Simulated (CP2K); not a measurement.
# Mercaptoacetaldehyde: bond lengths and angles

Mercaptoacetaldehyde (C₂H₄OS), its geometry optimised with PBE in CP2K. Hydrogen atoms carry no label.

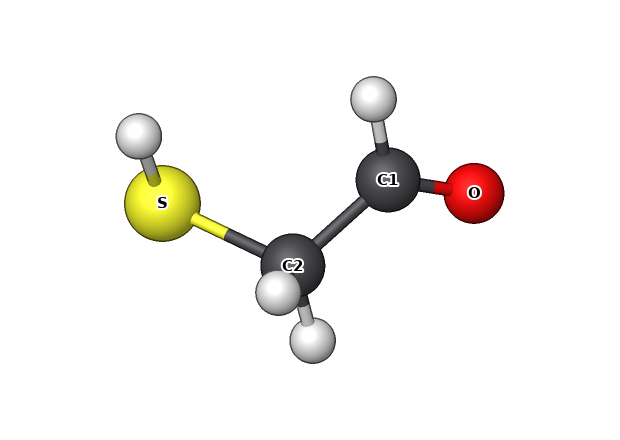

The atoms other than hydrogen don't lie in one plane. Among the bonds without hydrogen the shortest is an O–C bond with 1.219 Å, the longest a C–S bond with 1.832 Å.

| bond | length (Å) |
| --- | --- |
| O–C1 | 1.219 |
| C1–C2 | 1.513 |
| C2–S | 1.832 |

```
  angle  degrees
O–C1–C2    124.2
C1–C2–S    109.2
```

The run (CP2K, relaxation, PBE, C2H4OS, 8 atoms, basis TZV2P-MOLOPT) took 8.5 min on 2 threads of Arm Neoverse V1, shared host.
